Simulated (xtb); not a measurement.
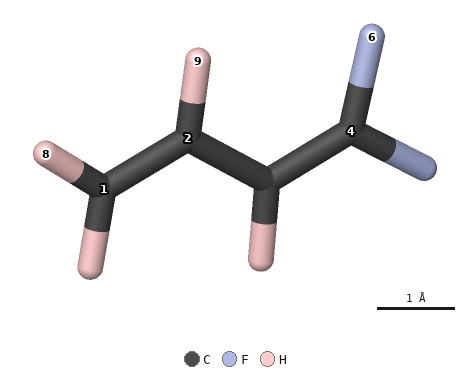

Fig. 1: The structure as given in the input (stick view, seen at an oblique angle; atoms are numbered from 1 in the order of the input).

## Geometry relaxation, with input and output: C$_{4}$H$_{4}$F$_{2}$ (part 1 of 3)

System: C$_{4}$H$_{4}$F$_{2}$.
Method: GFN2-xTB (xtb 6.7.1).

The geometry comes from this level: PBE0-D4/def2-TZVP.

## The input (struc.xyz)
```
10
start
C      0.298500    -1.765300     0.576200
C      0.012400    -0.464300     0.588700
C      0.021500     0.373700    -0.588300
C     -0.263700     1.667600    -0.569000
F     -0.261900     2.448400    -1.623700
F     -0.588500     2.357300     0.500300
H      0.560800    -2.281000    -0.341500
H      0.278400    -2.352800     1.485100
H     -0.245900     0.016200     1.527700
H      0.271400    -0.050900    -1.552600
```

## File input.inp
```
$chrg 0
$spin 0
$end
```

Launch command:
```bash
xtb struc.xyz --ohess vtight -I input.inp --gfn 2 --parallel 1 > struc.out
```

## What the program printed
```
* xtb version 6.7.1
   ID    Z sym.   atoms
    1    6 C      1-4
    2    9 F      5, 6
    3    1 H      7-10

           -------------------------------------------------
          |                Calculation Setup                |
           -------------------------------------------------

          program call               : xtb struc.xyz --ohess vtight -I input.inp --gfn 2 --parallel 1
          coordinate file            : struc.xyz
          omp threads                :                     1

           -------------------------------------------------
          |                 G F N 2 - x T B                 |
           -------------------------------------------------

      * Hamiltonian:
        H0-scaling (s, p, d)           1.850000    2.230000    2.230000
        zeta-weighting                 0.500000
      * Dispersion:
        s8                             2.700000
        a1                             0.520000
        a2                             5.000000
        s9                             5.000000
      * Repulsion:
        kExp                           1.500000    1.000000
        rExp                           1.000000
      * Coulomb:
        alpha                          2.000000
        third order                    shell-resolved
        anisotropic                    true
        a3                             3.000000
        a5                             4.000000
        cn-shift                       1.200000
        cn-exp                         4.000000
        max-rad                        5.000000

          ...................................................
          :                      SETUP                      :
          :.................................................:
          :  # basis functions                  28          :
          :  # atomic orbitals                  28          :
          :  # shells                           16          :
          :  # electrons                        34          :
          :  max. iterations                   250          :
          :  Hamiltonian                  GFN2-xTB          :
          :  restarted?                      false          :
          :  GBSA solvation                  false          :
          :  PC potential                    false          :
          :  electronic temp.          300.0000000     K    :
          :  accuracy                    1.0000000          :
          :  -> integral cutoff          0.2500000E+02      :
          :  -> integral neglect         0.1000000E-07      :
          :  -> SCF convergence          0.1000000E-05 Eh   :
          :  -> wf. convergence          0.1000000E-03 e    :
          :  Broyden damping             0.4000000          :
          :  net charge                          0          :
          :  unpaired electrons                  0          :
          ...................................................

 iter      E             dE          RMSdq      gap      omega  full diag
   1    -20.1540314 -0.201540E+02  0.497E+00    3.91       0.0  T
   2    -20.1861389 -0.321075E-01  0.419E+00    3.68       1.0  T
   3    -20.2277378 -0.415989E-01  0.213E+00    3.71       1.0  T
   4    -20.2290210 -0.128320E-02  0.701E-01    3.70       1.0  T
   5    -20.2309802 -0.195920E-02  0.244E-01    3.69       1.0  T
   6    -20.2313190 -0.338802E-03  0.750E-02    3.69       1.0  T
   7    -20.2313375 -0.184535E-04  0.239E-02    3.69       1.3  T
   8    -20.2313378 -0.316593E-06  0.114E-02    3.69       2.8  T
   9    -20.2313379 -0.565968E-07  0.106E-03    3.69      30.0  T
  10    -20.2313379  0.188126E-08  0.735E-04    3.69      43.0  T
  11    -20.2313379 -0.362685E-08  0.962E-05    3.69     328.8  T

   *** convergence criteria satisfied after 11 iterations ***

         #    Occupation            Energy/Eh            Energy/eV
      -------------------------------------------------------------
         1        2.0000           -0.8635888             -23.4994
       ...           ...                  ...                  ...
        11        2.0000           -0.5241575             -14.2631
        12        2.0000           -0.5199024             -14.1473
        13        2.0000           -0.5053185             -13.7504
        14        2.0000           -0.4826770             -13.1343
        15        2.0000           -0.4716509             -12.8343
        16        2.0000           -0.4544139             -12.3652
        17        2.0000           -0.4055873             -11.0366 (HOMO)
        18                         -0.2698684              -7.3435 (LUMO)
        19                         -0.1677231              -4.5640
        20                          0.0601443               1.6366
        21                          0.0715453               1.9468
        22                          0.1181823               3.2159
       ...                                ...                  ...
        28                          0.6554548              17.8358
      -------------------------------------------------------------
                  HL-Gap            0.1357189 Eh            3.6931 eV
             Fermi-level           -0.3377279 Eh           -9.1900 eV

 SCC (total)                   0 d,  0 h,  0 min,  0.003 sec
 SCC setup                      ...        0 min,  0.000 sec (  1.901%)
 Dispersion                     ...        0 min,  0.000 sec (  1.141%)
 classical contributions        ...        0 min,  0.000 sec (  0.360%)
 integral evaluation            ...        0 min,  0.001 sec ( 15.323%)
 iterations                     ...        0 min,  0.002 sec ( 49.100%)
 molecular gradient             ...        0 min,  0.001 sec ( 30.168%)
 printout                       ...        0 min,  0.000 sec (  1.818%)

         :::::::::::::::::::::::::::::::::::::::::::::::::::::
         ::                     SUMMARY                     ::
         :::::::::::::::::::::::::::::::::::::::::::::::::::::
         :: total energy             -20.011097084568 Eh    ::
         :: gradient norm              0.026170850368 Eh/a0 ::
         :: HOMO-LUMO gap              3.693098222300 eV    ::
         ::.................................................::
         :: SCC energy               -20.231338105761 Eh    ::
         :: -> isotropic ES            0.020840598824 Eh    ::
         :: -> anisotropic ES          0.001566125408 Eh    ::
         :: -> anisotropic XC         -0.001675564124 Eh    ::
         :: -> dispersion             -0.004857674608 Eh    ::
         :: repulsion energy           0.220241021193 Eh    ::
         :: add. restraining           0.000000000000 Eh    ::
         :: total charge               0.000000000000 e     ::
         :::::::::::::::::::::::::::::::::::::::::::::::::::::

      -----------------------------------------------------------
     |                   =====================                   |
     |                        A N C O P T                        |
     |                   =====================                   |
     |               Approximate Normal Coordinate               |
     |                Rational Function Optimizer                |
      -----------------------------------------------------------
      -----------------------------------------------------------
     |                   =====================                   |
     |                        A N C O P T                        |
     |                   =====================                   |
     |               Approximate Normal Coordinate               |
     |                Rational Function Optimizer                |
      -----------------------------------------------------------

          ...................................................
          :                      SETUP                      :
          :.................................................:
          :   optimization level         verytight          :
          :   max. optcycles                   200          :
          :   ANC micro-cycles                  20          :
          :   degrees of freedom                24          :
          :.................................................:
          :   RF solver                   davidson          :
          :   write xtbopt.log                true          :
          :   linear?                        false          :
          :   energy convergence         0.1000000E-06 Eh   :
          :   grad. convergence          0.2000000E-03 Eh/α :
          :   maxmium RF displ.          1.0000000          :
          :   Hlow (freq-cutoff)         0.1000000E-01      :
          :   Hmax (freq-cutoff)         5.0000000          :
          :   S6 in model hess.         20.0000000          :
          ...................................................

generating ANC from exact Hessian ...
Using Lindh-Hessian (1995)
 Shifting diagonal of input Hessian by    4.0917238451433670E-003
 Lowest  eigenvalues of input Hessian
    0.000000    0.000000    0.000000    0.000000    0.000000    0.000000
    0.010000    0.014575    0.020719    0.024645    0.048415    0.052279
    0.058638    0.105932    0.117558    0.119804    0.140930    0.196100
 Highest eigenvalues
    1.091160    1.248861    1.583976    1.898244    2.079173    2.255651

........................................................................
.............................. CYCLE    1 ..............................
........................................................................

 iter      E             dE          RMSdq      gap      omega  full diag
   1    -20.2313379 -0.202313E+02  0.399E-05    3.69       0.0  T
   2    -20.2313379 -0.341061E-12  0.366E-05    3.69     864.4  T
   3    -20.2313379 -0.102780E-10  0.794E-06    3.69    3983.3  T
     SCC iter.                  ...        0 min,  0.001 sec
     gradient                   ...        0 min,  0.001 sec
 * total energy  :   -20.0110971 Eh     change       -0.6568968E-11 Eh
   gradient norm :     0.0261709 Eh/α   predicted     0.0000000E+00 (-100.00%)
   displ. norm   :     0.0485204 α      lambda       -0.7813687E-03
   maximum displ.:     0.0263529 α      in ANC's #10, #3, #17, ...

........................................................................
.............................. CYCLE    2 ..............................
........................................................................

 iter      E             dE          RMSdq      gap      omega  full diag
   1    -20.2328447 -0.202328E+02  0.117E-01    3.69       0.0  T
   2    -20.2328606 -0.159521E-04  0.123E-01    3.69       1.0  T
   3    -20.2329418 -0.811108E-04  0.435E-02    3.69       1.0  T
   4    -20.2329396  0.218264E-05  0.234E-02    3.69       1.4  T
   5    -20.2329425 -0.293905E-05  0.659E-03    3.69       4.8  T
   6    -20.2329426 -0.136008E-06  0.133E-03    3.69      23.7  T
   7    -20.2329427 -0.290792E-08  0.390E-04    3.69      81.0  T
   8    -20.2329427 -0.955502E-10  0.750E-05    3.69     421.9  T
     SCC iter.                  ...        0 min,  0.001 sec
     gradient                   ...        0 min,  0.001 sec
 * total energy  :   -20.0116229 Eh     change       -0.5257788E-03 Eh
   gradient norm :     0.0114568 Eh/α   predicted    -0.3916044E-03 ( -25.52%)
   displ. norm   :     0.0363543 α      lambda       -0.1843278E-03
   maximum displ.:     0.0234486 α      in ANC's #3, #10, #6, ...

........................................................................
.............................. CYCLE    3 ..............................
........................................................................

 iter      E             dE          RMSdq      gap      omega  full diag
   1    -20.2329851 -0.202330E+02  0.745E-02    3.69       0.0  T
   2    -20.2329912 -0.606713E-05  0.763E-02    3.69       1.0  T
   3    -20.2330234 -0.321902E-04  0.263E-02    3.69       1.2  T
   4    -20.2330226  0.794601E-06  0.138E-02    3.69       2.3  T
   5    -20.2330236 -0.996680E-06  0.458E-03    3.69       6.9  T
   6    -20.2330237 -0.773223E-07  0.872E-04    3.69      36.2  T
   7    -20.2330237 -0.114831E-08  0.205E-04    3.69     153.9  T
     SCC iter.                  ...        0 min,  0.001 sec
     gradient                   ...        0 min,  0.001 sec
 * total energy  :   -20.0117249 Eh     change       -0.1020223E-03 Eh
   gradient norm :     0.0026491 Eh/α   predicted    -0.9228438E-04 (  -9.54%)
   displ. norm   :     0.0120961 α      lambda       -0.9006847E-05
   maximum displ.:     0.0099639 α      in ANC's #3, #6, #8, ...

........................................................................
.............................. CYCLE    4 ..............................
........................................................................

 iter      E             dE          RMSdq      gap      omega  full diag
   1    -20.2328174 -0.202328E+02  0.118E-02    3.70       0.0  T
   2    -20.2328175 -0.103516E-06  0.996E-03    3.70       3.2  T
   3    -20.2328179 -0.450617E-06  0.440E-03    3.70       7.2  T
   4    -20.2328179 -0.544571E-08  0.158E-03    3.70      20.0  T
   5    -20.2328179 -0.105241E-07  0.749E-04    3.70      42.2  T
   6    -20.2328179 -0.297122E-08  0.147E-04    3.70     214.6  T
     SCC iter.                  ...        0 min,  0.001 sec
     gradient                   ...        0 min,  0.001 sec
 * total energy  :   -20.0117308 Eh     change       -0.5948455E-05 Eh
   gradient norm :     0.0010567 Eh/α   predicted    -0.4505350E-05 ( -24.26%)
   displ. norm   :     0.0136423 α      lambda       -0.2731307E-05
   maximum displ.:     0.0114943 α      in ANC's #3, #6, #11, ...
```

The xtb run behind this (10 atoms in its input) took 0.2 s of wall time on one thread of Intel Xeon 6975P-C (Granite Rapids). The host was shared with other jobs, which can slow a run.
